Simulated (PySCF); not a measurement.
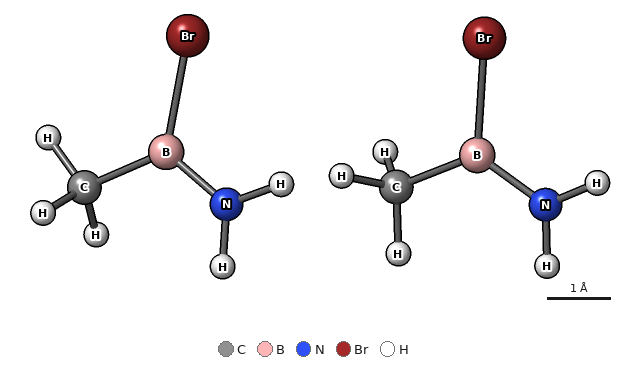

Two geometries of CH5BBrN, drawn at one scale. One is the start of a relaxation, the other its converged end. The picture is a ball-and-stick view, seen at a tilt.

All numbers below come from PBE0-D3(BJ)/def2-SVP geometry optimisation, gas phase (PySCF 2.14.0, density-fitted response routines). 

Q: Which of the two is the end point?

A: The right one is the relaxed one. The start comes from GFN2-xTB. Its atoms were then displaced at random by about 0.01 Å. The largest move after the best rigid fit is that of an H atom, 0.65 Å. By element the largest moves are H 0.65 Å, Br 0.48 Å, N 0.14 Å, B 0.10 Å, C 0.02 Å. Among the contacts that change: B–Br 1.912 → 1.952 Å, H–N 1.042 → 1.011 Å, B–N 1.369 → 1.390 Å, C–H 1.085 → 1.101 Å. Bond angles that change, for instance: C–B–Br 123.3° → 118.9°, C–B–N 120.6° → 124.4°, H–N–H 111.2° → 114.7°. Among other motions, groups turn about B–C by about 50°. After 14 geometry steps the energy has fallen by 0.133 eV. The run took 59 s on 1 thread of Arm Neoverse V1 (shared host).
